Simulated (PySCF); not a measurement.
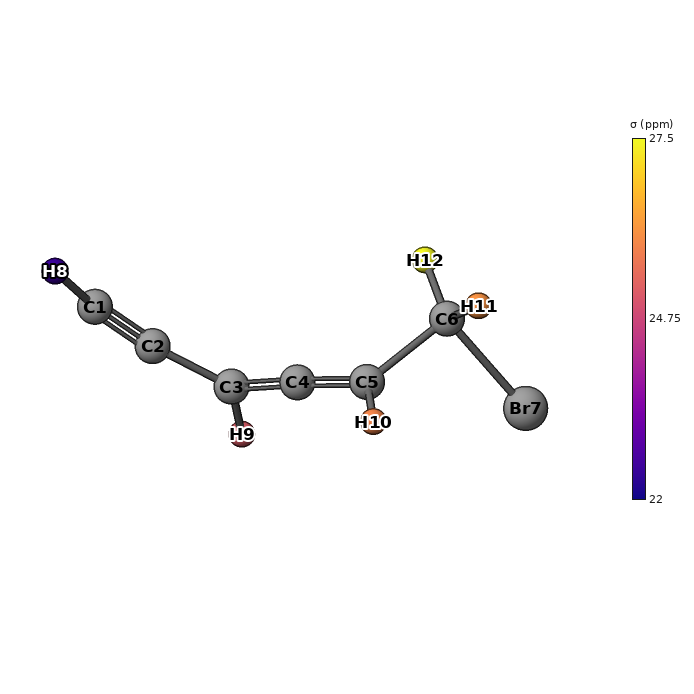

Atoms are coloured by their isotropic NMR shieldings (H only, the others grey). Geometry: a distorted geometry made from a computed GFN2-xTB structure, not a minimum. Properties computed with GIAO PBE0/pcSseg-1 NMR shielding, non-relativistic, gas phase (PySCF 2.14.0).

### Which H atom is the most shielded (lowest chemical shift)?

H12 (27.43 ppm).

### Which H atom is the least shielded (highest chemical shift)?

H8 (22.48 ppm).

### How wide is the range of H shifts?

4.95 ppm.

Give the isotropic NMR shieldings of the H atoms atom by atom.

```json
{"atom": "H8", "σ (ppm)": "22.48"}
{"atom": "H9", "σ (ppm)": "25.17"}
{"atom": "H10", "σ (ppm)": "25.87"}
{"atom": "H11", "σ (ppm)": "26.08"}
{"atom": "H12", "σ (ppm)": "27.43"}
```

The PBE0/pcSseg-1 NMR shielding run behind this (12 atoms in its input) took 42 s of wall time on one thread of Arm Neoverse N1, with a peak memory of 0.82 GiB. The host was shared, so the time is rough.
